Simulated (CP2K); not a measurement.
# A workflow on SiBrCl3 (SMILES Cl[Si](Cl)(Cl)Br)

Wanted: energy and forces (singlet SiBrCl3, B3LYP/pcseg-1), then energy and forces (doublet [SiBrCl3]+, UB3LYP/pcseg-1), then energy and gradient (singlet SiBrCl3, B3LYP/pcseg-1), then energy and gradient (doublet [SiBrCl3]+, UB3LYP/pcseg-1), then energy and forces (singlet SiBrCl3, B3LYP/pcseg-1), then energy and forces (doublet [SiBrCl3]+, UB3LYP/pcseg-1), then energy and gradient (singlet SiBrCl3, B3LYP/pcseg-1) of BrCl3Si. The setting varied is the cutoff. 

The calculation is run with CP2K 2026.2.

6 further runs of the same task are left out: 3 that didn't finish, 3 set aside as unsound or not needed.

## (1) The structure to begin with

SiBrCl3 has 5 atoms, charge 0, and is taken as a singlet. SMILES: `Cl[Si](Cl)(Cl)Br`. The shape is that of a PBE0-D4/def2-TZVP optimisation.

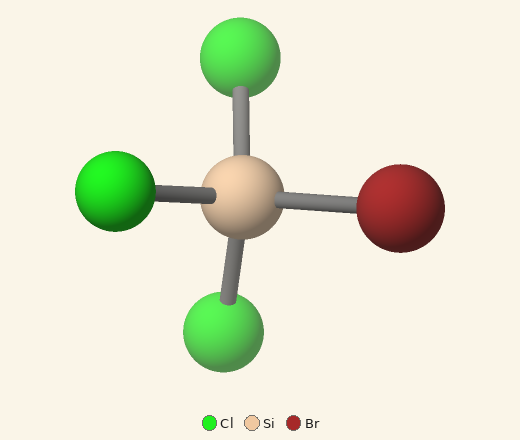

The structure, seen from a chosen angle (chlorine green, silicon light orange, bromine red).

## (2) Energy and forces at B3LYP/pcseg-1 (run 1)

Contents of molecule.inp:

```
&global
  project_name molecule
  run_type ENERGY_FORCE
  print_level MEDIUM
&end global

&force_eval
  method QUICKSTEP
  &dft
    basis_set_file_name ./pcseg_1.basis
    potential_file_name POTENTIAL
    charge 0
    multiplicity 1
    # Quickstep
    &qs
      method GAPW
      eps_default 1.0E-10
    &end qs
    &mgrid
      cutoff 200
      rel_cutoff 50
      ngrids 4
    &end mgrid
    # isolated system
    &poisson
      periodic NONE
      poisson_solver WAVELET
    &end poisson
    &scf
      scf_guess ATOMIC
      eps_scf 1.0E-06
      max_scf 100
      added_mos 5
      &diagonalization
        algorithm STANDARD
      &end diagonalization
      &mixing
        method DIRECT_P_MIXING
        alpha 0.4
      &end mixing
    &end scf
    &xc
      &xc_functional
        &hyb_gga_xc_b3lyp
        &end hyb_gga_xc_b3lyp
      &end xc_functional
      # exact exchange
      &hf
        fraction 0.2
        &screening
          eps_schwarz 1.0E-09
          screen_on_initial_p F
        &end screening
        &interaction_potential
          potential_type COULOMB
        &end interaction_potential
        &memory
          max_memory 1750
        &end memory
      &end hf
    &end xc
    &print
      &moments
        periodic F
        reference COM
        max_moment 1
      &end moments
      &mo ON
        energies T
        occupation_numbers T
        ndigits 6
        &each
          qs_scf 0
        &end each
        add_last NUMERIC
      &end mo
      &hirshfeld OFF
      &end hirshfeld
    &end print
  &end dft
  # structure
  &subsys
    &cell
      abc [angstrom] 10.2 10.2 10.2
      periodic NONE
    &end cell
    &coord
      Cl     4.044700     4.434200     6.717200
      Si     4.901000     4.609300     4.892400
      Cl     6.588100     3.493700     4.836400
      Cl     3.611900     3.942200     3.482800
      Br     5.392000     6.706300     4.507700
    &end coord
    &kind Cl
      basis_set pcseg-1
      potential ALL
    &end kind
    &kind Si
      basis_set pcseg-1
      potential ALL
    &end kind
    &kind Br
      basis_set pcseg-1
      potential ALL
    &end kind
  &end subsys
  &print
    &forces ON
    &end forces
  &end print
&end force_eval
```

Launch:

```sh
OMP_NUM_THREADS=2 cp2k.psmp molecule.inp > molecule.out
```

The program printed (excerpt; [...] marks lines left out):

```text
CP2K| version string:                                       CP2K version 2026.2
[...]
 GLOBAL| Method name                                                        CP2K
[...]
 GLOBAL| Run type                                                   ENERGY_FORCE
[...]
 DFT| Spin restricted Kohn-Sham (RKS) calculation                            RKS
 DFT| Multiplicity                                                             1
[...]
 DFT| Charge                                                                   0
[...]
 FUNCTIONAL| HYB_GGA_XC_B3LYP:
[...]
 QS| Method:                                                                GAPW
[...]
 QS| Density cutoff [a.u.]:                                                100.0
[...]
 QS| Relative density cutoff [a.u.]:                                        25.0
[...]
                             - Atoms:                                          5
[...]
                             - Spherical basis functions:                     99
[...]
 Number of electrons:                                                        100
[...]
     1 P_Mix/Diag. 0.40E+00    7.9     0.57266661     -4244.9406589326 -4.24E+03
[...]
    12 DIIS/Diag.  0.23E-06    0.8     0.00000044     -4244.1763049201 -1.82E-12
  *** SCF run converged in    12 steps ***
[...]
  Overlap energy of the core charge distribution:               0.00000010211030
  Self energy of the core charge distribution:              -1413.31992628085686
  Core Hamiltonian energy:                                  -3034.11070963509337
  Hartree energy:                                             186.17279361309562
  Exchange-correlation energy:                                -26.22653667057567
  Hartree-Fock Exchange energy:                               -38.52477581326778
[...]
  Dipole moment [Debye]
    X=  0.8941890E-01 Y=  0.3824840E+00 Z= -0.7227352E-01  Total=      0.3993910
 ENERGY| Total FORCE_EVAL ( QS ) energy [hartree]          -4244.176304920128132
[...]
```

It took 42 s on 2 threads of Intel Xeon Platinum 8488C (Sapphire Rapids), shared host; peak memory 0.68 GiB.

(Continued in part 2 of 3.)
